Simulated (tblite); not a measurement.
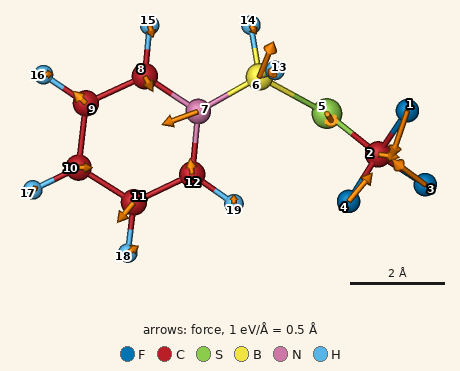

Starting geometry of C6H7BF3NS with the computed forces as orange arrows. Style: ball-and-stick. Shown face on.

All numbers below come from tblite, GFN2-xTB geometry optimisation, gas phase. 

### What follows when this structure is relaxed?

It isn't relaxed: the largest force vector, on F3, is 2.35 eV/Å. The final displacements follow the starting forces only in part (cosine between the two patterns 0.34). F4 moves most after the best rigid fit: 0.27 Å. Largest moves by element: F 0.27 Å, S 0.23 Å, H 0.23 Å, C 0.16 Å, B 0.08 Å, N 0.04 Å. Near-neighbour distances that change, for instance: C2–F3 1.410 → 1.335 Å, S5–B6 1.867 → 1.936 Å, B6–N7 1.501 → 1.567 Å, B6–H13 1.222 → 1.183 Å. Among the angles between lasting bonds that change: C2–S5–B6 112.1° → 99.8°, S5–B6–N7 115.7° → 108.2°, H13–B6–H14 108.0° → 115.1°. The energy falls by 58.5 kJ/mol in 58 geometry steps. The run took 0.43 s on 1 thread of Arm Neoverse V2, on a shared host.
